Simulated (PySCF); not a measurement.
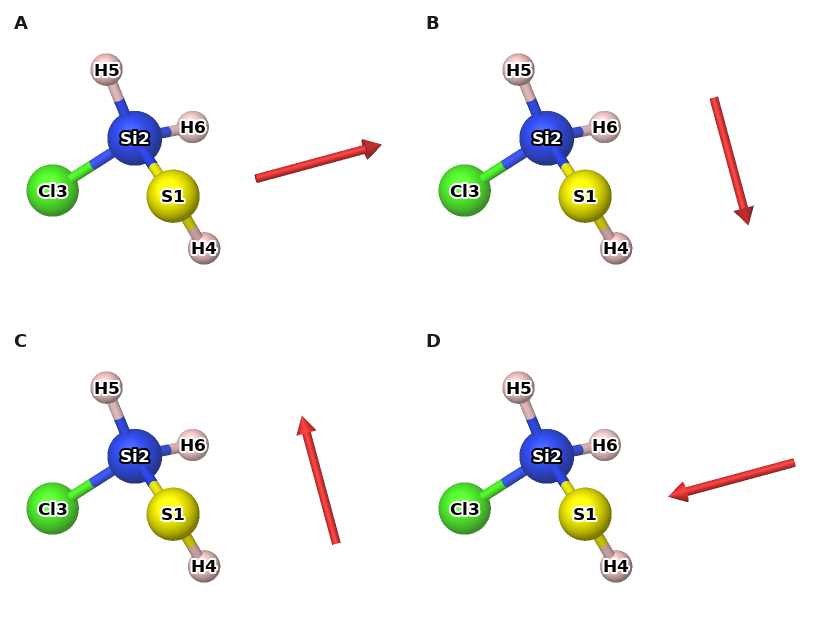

The same molecule four times, each with an arrow. The computed structure is the end point of a PBE0-D3(BJ)/def2-TZVP optimisation. No frequency run is at hand to confirm it as a minimum. Method: WP04/pcSseg-2 in chloroform (IEF-PCM) (PySCF 2.14.0).

### Which arrow points along the dipole moment, from the negative to the positive end?

A. The dipole moment is 1.54 D; it points from the side of Cl3 to the side of H6 (the outermost atoms at the two ends).

The WP04/pcSseg-2 NMR shielding run behind this (6 atoms in its input) needed 14 s of wall time on one thread of Arm Neoverse N1, with a peak memory of 0.79 GiB. The host was shared, so the time is rough.
